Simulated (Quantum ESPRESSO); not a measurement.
## Core-hole calculation of the N K edge in BN (P6_3/mmc)

What does one-electron theory with a core hole give for the N K edge of BN (P6_3/mmc)?

Main program and level: Quantum ESPRESSO 7.5; X-ray absorption near-edge structure, plane-wave PAW LDA, one-electron final states by a Lanczos continued fraction.

The database entry behind the starting cell differs from later determinations by our own check (about 0.3 % short, minor phase), so it need not match the best structure at ambient conditions.

## 1. Set-up

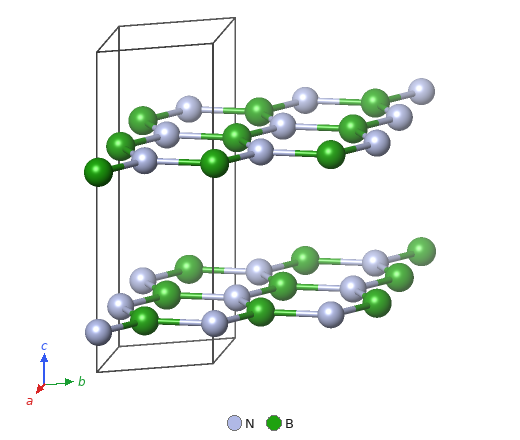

The starting structure, seen slightly off an axis (nitrogen light blue, boron green). 3×3×1 cells are drawn.

## 2. Ground state of the crystal

The ground state comes first: it tells whether the system has a gap, which decides how the excited electron is treated.

Input file scf.in:

```
&control
   calculation='scf', prefix='x', pseudo_dir='../pp', outdir='tmp', tprnfor=.true.
/
&system
   ibrav=0, nat=4, ntyp=3, nbnd=12
   ecutwfc=46, ecutrho=370
   occupations='smearing', smearing='mv', degauss=0.015
/
&electrons
   conv_thr=4.0e-08, electron_maxstep=120
   mixing_beta=0.5
/
ATOMIC_SPECIES
Na 1.0 N.lda-n-kjpaw.UPF
N 1.0 N.lda-n-kjpaw.UPF
B 1.0 B.lda-n-kjpaw.UPF
CELL_PARAMETERS angstrom
  2.49824000 0.00000000 0.00000000
  -1.24912000 2.16353930 0.00000000
  0.00000000 0.00000000 6.63570000
ATOMIC_POSITIONS crystal
Na   0.66666667 0.33333333 0.25000000
N    0.33333333 0.66666667 0.75000000
B    0.66666667 0.33333333 0.75000000
B    0.33333333 0.66666667 0.25000000
K_POINTS automatic
12 12 4 0 0 0
```

Input file N.lda-n-kjpaw.ld1.in:

```
&input
   title='N', zed=7., rel=1, iswitch=3, dft='PZ',
   config='[He] 2s2 2p3'
/
&inputp
   file_pseudopw='N.lda-n-kjpaw.UPF', author='',
   lpaw=.true.,
   pseudotype=3,
   lloc=-1,
   rcloc=1.2,
   which_augfun='PSQ',
   rmatch_augfun_nc=.true.,
   nlcc=.true.,
   new_core_ps=.true.,
   rcore=0.7,
   tm=.true.,
   lgipaw_reconstruction=.true., use_paw_as_gipaw=.true.
/
4
2S  1  0  2.00  0.00  1.00  1.30  0.0
2S  1  0  0.00  2.00  1.00  1.30  0.0
2P  2  1  3.00  0.00  0.90  1.35  0.0
2P  2  1  0.00  0.05  0.90  1.35  0.0
```

Input file B.lda-n-kjpaw.ld1.in:

```
&input
   title='B', zed=5., rel=1, iswitch=3, dft='PZ',
   config='[He] 2s2 2p1'
/
&inputp
   file_pseudopw='B.lda-n-kjpaw.UPF', author='',
   lpaw=.true.,
   pseudotype=3,
   lloc=-1,
   rcloc=1.2,
   which_augfun='PSQ',
   rmatch_augfun_nc=.true.,
   nlcc=.true.,
   new_core_ps=.true.,
   rcore=0.9,
   tm=.true.,
   lgipaw_reconstruction=.true., use_paw_as_gipaw=.true.
/
4
2S  1  0  2.00  0.00  1.00  1.20  0.0
2S  1  0  0.00  3.00  1.00  1.20  0.0
2P  2  1  1.00  0.00  1.00  1.40  0.0
2P  2  1  0.00  1.50  1.00  1.40  0.0
```

Command:

```console
$ OMP_NUM_THREADS=1 mpirun --oversubscribe --bind-to none -np 8 pw.x -nk 8 -in scf.in > scf.out
```

The log of the run:

```text
     [... banner and references ...]
using ibrav=0 with symmetry is DISCOURAGED, use correct ibrav instead

     G-vector sticks info
     --------------------

     Using Slab Decomposition

     bravais-lattice index     =            0
     lattice parameter (alat)  =       4.7210  a.u.
     unit-cell volume          =     242.0373 (a.u.)^3
     number of atoms/cell      =            4
     number of atomic types    =            3
     number of electrons       =        16.00
     number of Kohn-Sham states=           12
     kinetic-energy cutoff     =      46.0000  Ry
     charge density cutoff     =     370.0000  Ry
     scf convergence threshold =      4.0E-08
     mixing beta               =       0.5000
     number of iterations used =            8  plain     mixing
     Exchange-correlation= SLA  PZ   NOGX NOGC
                           (   1   1   0   0   0   0   0)

     celldm(1)=   4.720989  celldm(2)=   0.000000  celldm(3)=   0.000000
     celldm(4)=   0.000000  celldm(5)=   0.000000  celldm(6)=   0.000000

     crystal axes: (cart. coord. in units of alat)
               a(1) = (   1.000000   0.000000   0.000000 )
               a(2) = (  -0.500000   0.866025   0.000000 )
               a(3) = (   0.000000   0.000000   2.656150 )

     reciprocal axes: (cart. coord. in units 2 pi/alat)
               b(1) = (  1.000000  0.577350 -0.000000 )
               b(2) = (  0.000000  1.154701  0.000000 )
               b(3) = (  0.000000 -0.000000  0.376485 )

     ../pp/N.lda-n-kjpaw.UPF
     Pseudo is Projector augmented-wave + core cor, Zval =  5.0
     Shape of augmentation charge: PSQ
     Using radial grid of 1085 points,  4 beta functions with:
                l(1) =   0
                l(2) =   0
                l(3) =   1
                l(4) =   1
     Q(r) pseudized with 0 coefficients

     ../pp/N.lda-n-kjpaw.UPF
     Pseudo is Projector augmented-wave + core cor, Zval =  5.0
     Shape of augmentation charge: PSQ
     Using radial grid of 1085 points,  4 beta functions with:
                l(1) =   0
[...]
Q(r) pseudized with 0 coefficients

     ../pp/B.lda-n-kjpaw.UPF
     Pseudo is Projector augmented-wave + core cor, Zval =  3.0
     Shape of augmentation charge: PSQ
     Using radial grid of 1059 points,  4 beta functions with:
[...]
l(2) =   0
                l(3) =   1
                l(4) =   1
     Q(r) pseudized with 0 coefficients

     atomic species   valence    mass     pseudopotential
     Na                5.00     1.00000     N ( 1.00)
     N                 5.00     1.00000     N ( 1.00)
     B                 3.00     1.00000     B ( 1.00)

     12 Sym. Ops. (no inversion) found ( 6 have fractional translation)

   Cartesian axes

     site n.     atom                  positions (alat units)
         1        Na     tau(   1) = (   0.5000000   0.2886751   0.6640375  )
         2        N      tau(   2) = (  -0.0000000   0.5773503   1.9921124  )
         3        B      tau(   3) = (   0.5000000   0.2886751   1.9921124  )
         4        B      tau(   4) = (  -0.0000000   0.5773503   0.6640375  )

     number of k points=    57  Marzari-Vanderbilt smearing, width (Ry)=  0.0150
                       cart. coord. in units 2pi/alat
        k(    1) = (   0.0000000   0.0000000   0.0000000), wk =   0.0034722
        k(    2) = (   0.0000000   0.0000000   0.0941212), wk =   0.0069444
        k(    3) = (   0.0000000   0.0000000  -0.1882424), wk =   0.0034722
        k(    4) = (   0.0000000   0.0962250   0.0000000), wk =   0.0208333
        k(    5) = (   0.0000000   0.0962250   0.0941212), wk =   0.0416667
[...]
k(   55) = (   0.3333333   0.5773503   0.0000000), wk =   0.0069444
        k(   56) = (   0.3333333   0.5773503   0.0941212), wk =   0.0138889
        k(   57) = (   0.3333333   0.5773503  -0.1882424), wk =   0.0069444
[...]
estimated scf accuracy    <       0.00014011 Ry

     iteration #  6     ecut=    46.00 Ry     beta= 0.50
     Davidson diagonalization with overlap
     ethr =  8.76E-07,  avg # of iterations =  2.3

     negative rho (up, down):  2.155E-03 0.000E+00

     total energy              =     -77.20603496 Ry
     estimated scf accuracy    <       0.00000161 Ry

     iteration #  7     ecut=    46.00 Ry     beta= 0.50
     Davidson diagonalization with overlap
     ethr =  1.00E-08,  avg # of iterations =  3.2

     negative rho (up, down):  2.174E-03 0.000E+00

     total energy              =     -77.20603605 Ry
     estimated scf accuracy    <       0.00000120 Ry

     iteration #  8     ecut=    46.00 Ry     beta= 0.50
     Davidson diagonalization with overlap
     ethr =  7.47E-09,  avg # of iterations =  2.0

     negative rho (up, down):  2.174E-03 0.000E+00

     End of self-consistent calculation

          k = 0.0000 0.0000 0.0000 (  1263 PWs)   bands (ev):

   -13.1576 -12.8416  -1.8883   0.3283   3.1687   3.1687   3.2062   3.2062
     9.4382  14.5394  16.0607  16.0626

          k = 0.0000 0.0000 0.0941 (  1269 PWs)   bands (ev):

   -13.1140 -12.8907  -1.6197  -0.0765   3.1742   3.1742   3.2007   3.2007
    10.1585  13.6738  16.0793  16.0803

          k = 0.0000 0.0000-0.1882 (  1264 PWs)   bands (ev):

   -13.0051 -13.0051  -0.9114  -0.9114   3.1874   3.1874   3.1874   3.1874
    11.8611  11.8611  16.1237  16.1237

          k = 0.0000 0.0962 0.0000 (  1261 PWs)   bands (ev):

   -13.0207 -12.7097  -1.6989   0.4980   2.6171   2.6500   2.9034   2.9453
     9.6825  14.4630  15.9108  16.1069

          k = 0.0000 0.0962 0.0941 (  1254 PWs)   bands (ev):

   -12.9778 -12.7580  -1.4328   0.0963   2.6236   2.6485   2.9094   2.9391
    10.3848  13.7228  15.9550  16.0896

          k = 0.0000 0.0962-0.1882 (  1254 PWs)   bands (ev):

[...]
k = 0.0000 0.1925 0.0000 (  1267 PWs)   bands (ev):

[...]
k = 0.0000 0.1925-0.1882 (  1252 PWs)   bands (ev):

[...]
k = 0.0000 0.2887-0.1882 (  1266 PWs)   bands (ev):

[...]
k = 0.0000 0.3849-0.1882 (  1272 PWs)   bands (ev):

[...]
k = 0.0000-0.5774 0.0000 (  1282 PWs)   bands (ev):

[...]
k = 0.0000-0.5774 0.0941 (  1280 PWs)   bands (ev):

[...]
k = 0.0000-0.5774-0.1882 (  1280 PWs)   bands (ev):

[...]
k = 0.2500 0.4330-0.1882 (  1280 PWs)   bands (ev):

[...]
k = 0.2500 0.5292 0.0941 (  1280 PWs)   bands (ev):

[...]
k = 0.2500 0.5292-0.1882 (  1282 PWs)   bands (ev):

[...]
k = 0.3333 0.5774 0.0000 (  1281 PWs)   bands (ev):

    -9.2580  -9.2580  -3.5959  -3.4277  -2.5733  -2.5733   4.3983   4.3983
     9.2384   9.2384  14.9106  17.5577

          k = 0.3333 0.5774 0.0941 (  1281 PWs)   bands (ev):

    -9.2578  -9.2578  -3.5718  -3.4529  -2.5772  -2.5772   4.4417   4.4417
     9.1223   9.1223  15.2335  17.8931

          k = 0.3333 0.5774-0.1882 (  1266 PWs)   bands (ev):

    -9.2576  -9.2576  -3.5130  -3.5130  -2.5811  -2.5811   4.4863   4.4864
     9.0079   9.0079  16.1419  16.1419

     the Fermi energy is     6.7593 ev

!    total energy              =     -77.20603620 Ry
     total all-electron energy =      -316.442527 Ry
     estimated scf accuracy    <       0.00000002 Ry
     smearing contrib. (-TS)   =      -0.00000000 Ry
     internal energy E=F+TS    =     -77.20603620 Ry

     The total energy is F=E-TS. E is the sum of the following terms:
     one-electron contribution =     -15.31738759 Ry
     hartree contribution      =      16.37345814 Ry
     xc contribution           =     -17.56049152 Ry
     ewald contribution        =     -36.74426615 Ry
     one-center paw contrib.   =     -23.95734908 Ry

     convergence has been achieved in   8 iterations

     negative rho (up, down):  2.174E-03 0.000E+00

     Forces acting on atoms (cartesian axes, Ry/au):

     atom    1 type  1   force =     0.00000000    0.00000000    0.00000000
     atom    2 type  2   force =    -0.00000000   -0.00000000    0.00000000
     atom    3 type  3   force =     0.00000000    0.00000000    0.00000000
     atom    4 type  3   force =     0.00000000    0.00000000    0.00000000

     Total force =     0.000000     Total SCF correction =     0.000000

     XML data file, charge density, pseudopotentials, collected wavefunctions

=------------------------------------------------------------------------------=
   JOB DONE.
=------------------------------------------------------------------------------=
```

Elapsed: 3.8 s, on 8 MPI ranks of Intel Xeon Platinum 8488C (Sapphire Rapids), shared host; peak memory 0.07 GiB; 29 s of CPU time.

Absorbing atoms carry a label of their own (element plus a letter or digit), as the spectrum program needs them as separate species.

The mesh shows a gap of 4.10 eV, so the hole is first treated in a charged cell, without the excited electron.

## 3. Spectrum without a core hole, N atom 1

This cheap baseline ignores the attraction of the hole: it shows the absorber's empty states as they are in the ground state.

The absorber has 3 B at 1.44 Å (trigonal planar, site symmetry -6m2).

Input file xspectra.in:

```
&input_xspectra
   calculation='xanes_dipole', edge='K'
   prefix='x', outdir='tmp', xiabs=1, xe0=6.5366
   xonly_plot=.false., x_save_file='xanes.sav'
   xniter=3000, xcheck_conv=20, xerror=0.005
   xcoordcrys=.false., xepsilon(1)=1, xepsilon(2)=0, xepsilon(3)=0
/
&plot
   xnepoint=413, xemin=-10, xemax=45, terminator=.true., cut_occ_states=.true.
   xgamma=0.4
/
&pseudos
   filecore='../N.wfc'
/
&cut_occ
   cut_desmooth=0.1, cut_stepl=0.05, cut_stepu=0.05, cut_ierror=1e-5
/
10 10 4 0 0 0
```

Command:

```console
$ OMP_NUM_THREADS=1 mpirun --oversubscribe --bind-to none -np 8 xspectra.x -nk 8 -in xspectra.in > xspectra.out
```

The log of the run:

```text
     [... banner and references ...]
Reading input_file

     calculation: xanes_dipole

     xepsilon  [cartesian coordinates]:   1.000000   0.000000   0.000000

     xonly_plot: FALSE
        => complete calculation: Lanczos + spectrum plot

     filecore (core-wavefunction file): ../N.wfc

     main plot parameters:
        cut_occ_states: TRUE
        gamma_mode:  constant
        -> using xgamma [eV]:  0.40
        xemin [eV]: -10.00
        xemax [eV]:  45.00
        xnepoint:  413
        xe0 [eV]:   6.536600 (energy zero read in input file)

[...]
Results of STEP 1 successfully written in x_save_file
     x_save_file name:
     ->  xanes.sav
     x_save_file version:  2

     ... End STEP 1 ...

     ... Begin STEP 2 ...

     The spectrum is calculated using the following parameters:
        xe0 [eV]:    6.5366
        the occupied states are elimintate from the spectrum
        xemin [eV]: -10.00
        xemax [eV]:  45.00
        xnepoint:  413
        constant broadening parameter [eV]:    0.400
        Core level energy [eV]:  -409.9
         (from electron binding energy of neutral atoms in X-ray data booklet)

     Cross-section successfully written in xanes.dat

     ... End STEP 2 ...

                                END JOB XSpectra
```

The job ended after 16 s (8 MPI ranks; peak memory 0.08 GiB).

The N K spectrum, N atom 1, no core hole (energy from the lowest empty level; intensity scaled to a mean of 1 over the first 20 eV; the points at xe0, where the cut of filled states can leave a spike, are interpolated; polarised curves are means over the symmetry-equivalent atoms):

```
E (eV)  isotropic  ε ⊥ c  ε ∥ c
  -2.0       0.03   0.02   0.07
  -0.5       0.07   0.02   0.17
   1.0       0.39   0.04   1.09
   2.5       0.65   0.09   1.78
   4.0       0.78   0.13   2.08
   5.5       0.63   0.27   1.37
   7.0       0.78   0.74   0.87
   8.5       1.52   1.72   1.13
  10.0       0.83   1.04   0.41
  11.5       0.78   1.06   0.23
  13.0       0.95   1.32   0.23
  14.5       1.28   1.55   0.73
  16.0       2.06   2.73   0.73
  17.5       1.55   1.89   0.86
  19.0       0.99   0.93   1.11
  20.5       0.60   0.55   0.69
  22.0       0.51   0.57   0.40
  23.5       0.66   0.87   0.23
  25.0       0.54   0.61   0.39
  26.5       0.53   0.54   0.50
  28.0       0.45   0.23   0.89
  29.5       0.52   0.24   1.10
  31.0       0.51   0.22   1.09
```

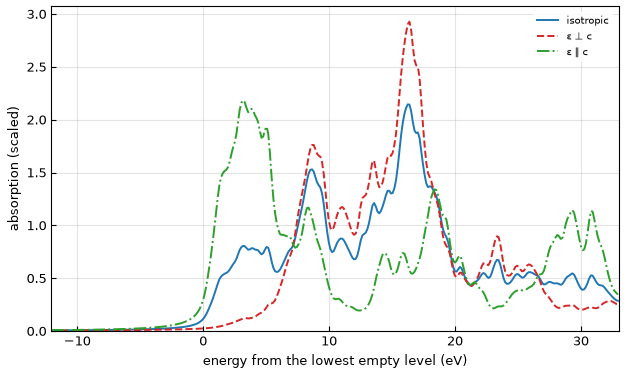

The N K edge, N atom 1, no core hole: main maxima at 8.6, 13.6 and 16.3 eV.

Main maxima below 24 eV (height): 3.2 eV (0.81), 5.0 eV (0.80), 8.6 eV (1.53), 10.9 eV (0.88), 13.6 eV (1.21) and 16.3 eV (2.15). A K edge sees empty p states; at this planar three-fold site the curve for the electric vector normal to the plane peaks at 3.2 eV, where it is mainly π* that absorbs: that direction carries over 70 % of the weight there.

## 4. Another broadening

The final state's lifetime shortens with energy, so measured features broaden above the edge; the saved Lanczos coefficients are redrawn with a width that grows.

Input file xspectra_plot.in:

```
&input_xspectra
   calculation='xanes_dipole', edge='K'
   prefix='x', outdir='tmp', xiabs=1, xe0=6.5366
   xonly_plot=.true., x_save_file='xanes.sav'
   xniter=3000, xcheck_conv=20, xerror=0.005
   xcoordcrys=.false., xepsilon(1)=1, xepsilon(2)=0, xepsilon(3)=0
/
&plot
   xnepoint=413, xemin=-10, xemax=45, terminator=.true., cut_occ_states=.true.
   gamma_mode='variable', gamma_energy(1)=4, gamma_energy(2)=25, gamma_value(1)=0.3, gamma_value(2)=2.5
/
&pseudos
   filecore='../N.wfc'
/
&cut_occ
   cut_desmooth=0.1, cut_stepl=0.05, cut_stepu=0.05, cut_ierror=1e-5
/
10 10 4 0 0 0
```

Command:

```console
$ OMP_NUM_THREADS=1 xspectra.x -in xspectra_plot.in > xspectra_plot.out
```

The log of the run:

```text
     [... banner and references ...]
Reading input_file
     -------------------------------------------------------------------------

     calculation: xanes_dipole

     xonly_plot: TRUE
        => only the spectrum plot

     main plot parameters:
        cut_occ_states: TRUE
        gamma_mode:  variable
        -> first, constant up to point ( 4.00, 0.30) [eV]
        -> then, linear up to point (25.00, 2.50) [eV]
        -> finally, constant up to xemax
        xemin [eV]: -10.00
        xemax [eV]:  45.00
        xnepoint:  413
[...]
xemin [eV]: -10.00
        xemax [eV]:  45.00
        xnepoint:  413
        energy-dependent broadening parameter:
         -> first, constant up to point ( 4.00, 0.30) [eV]
         -> then, linear up to point (25.00, 2.50) [eV]
         -> finally, constant up to xemax
        Core level energy [eV]:  -409.9
         (from electron binding energy of neutral atoms in X-ray data booklet)

     Cross-section successfully written in xanes.dat

     -------------------------------------------------------------------------
                                END JOB XSpectra
     -------------------------------------------------------------------------
[key lines of the parts left out:]
Fermi level [eV]:   4.4864
```

The job ended after 7 s (1 MPI rank; peak memory 0.06 GiB).

With a Lorentzian half width 0.3 eV up to 4 eV, rising linearly to 2.5 eV at 25 eV (counted from xe0, 2.1 eV below the zero used here), the maxima are 3.2 eV (0.87), 8.6 eV (1.30) and 16.3 eV (1.48).

## 5. Reference energy of the supercell

The photon energy needs a difference of total energies, so the cell and mesh of the coming hole run are first run without a hole.

Input file scf.in:

```
&control
   calculation='scf', prefix='x', pseudo_dir='../pp', outdir='tmp', tprnfor=.true.
/
&system
   ibrav=0, nat=16, ntyp=2, nbnd=36
   ecutwfc=46, ecutrho=370
   occupations='fixed'
/
&electrons
   conv_thr=1.6e-07, electron_maxstep=120
   mixing_beta=0.5
/
ATOMIC_SPECIES
N 1.0 N.lda-n-kjpaw.UPF
B 1.0 B.lda-n-kjpaw.UPF
CELL_PARAMETERS angstrom
  4.99648000 0.00000000 0.00000000
  -2.49824000 4.32707861 0.00000000
  0.00000000 0.00000000 6.63570000
ATOMIC_POSITIONS crystal
N    0.33333333 0.16666667 0.25000000
N    0.33333333 0.66666667 0.25000000
N    0.83333333 0.16666667 0.25000000
N    0.83333333 0.66666667 0.25000000
N    0.16666667 0.33333333 0.75000000
N    0.16666667 0.83333333 0.75000000
N    0.66666667 0.33333333 0.75000000
N    0.66666667 0.83333333 0.75000000
B    0.33333333 0.16666667 0.75000000
B    0.33333333 0.66666667 0.75000000
B    0.83333333 0.16666667 0.75000000
B    0.83333333 0.66666667 0.75000000
B    0.16666667 0.33333333 0.25000000
B    0.16666667 0.83333333 0.25000000
B    0.66666667 0.33333333 0.25000000
B    0.66666667 0.83333333 0.25000000
K_POINTS automatic
4 4 3 0 0 0
```

Command:

```console
$ OMP_NUM_THREADS=1 mpirun --oversubscribe --bind-to none -np 8 pw.x -nk 8 -in scf.in > scf.out
```

The log of the run:

```text
     [... banner and references ...]
[banner, memory and clock lines left out]
Found identity + (  0.0000 -0.5000  0.0000) symmetry
     This is a supercell, fractional translations are disabled
     using ibrav=0 with symmetry is DISCOURAGED, use correct ibrav instead

     G-vector sticks info

     bravais-lattice index     =            0
     lattice parameter (alat)  =       9.4420  a.u.
     unit-cell volume          =     968.1492 (a.u.)^3
     number of atoms/cell      =           16
[...]
atom    2 type  1   force =     0.00000000   -0.00000000   -0.00000005
     atom    3 type  1   force =     0.00000084   -0.00000049   -0.00000004
[...]
atom   15 type  2   force =     0.00000000    0.00000000   -0.00000006
     atom   16 type  2   force =     0.00000096    0.00000055   -0.00000004

     Total force =     0.000004     Total SCF correction =     0.000019
     SCF correction compared to forces is large: reduce conv_thr to get better values

     XML data file, charge density, pseudopotentials, collected wavefunctions
[key lines of the parts left out:]
!    total energy              =    -308.82411156 Ry
convergence has been achieved in  10 iterations
```

Wall time 8.9 s (8 MPI ranks); peak memory 0.13 GiB; 69 s of CPU time.

Reference energy: -17221.679 eV with the cores included.

(Continued in part 2 of 4.)

[Banner, clock and machine lines of the logs are left out without a mark of their own.]

[Logs are printed without paths, hosts, clocks, repeated set-up lines and the standing remarks that a program may print on its own settings, such as how far it seeks lower states.]

[Hosts, paths, dates, database ids (printed as entryN), source tags and the programs' standing remarks are cut or masked in the printed files.]

[Lists of maxima count a maximum above −3 eV only where it reaches 4 % of the highest in the window and stands out from its surroundings by 2 % of it (1.5 % where it reaches 55 %); shoulders and weaker maxima are passed over, and of the rest the first, up to two pre-edge ones and the few strongest are named.]
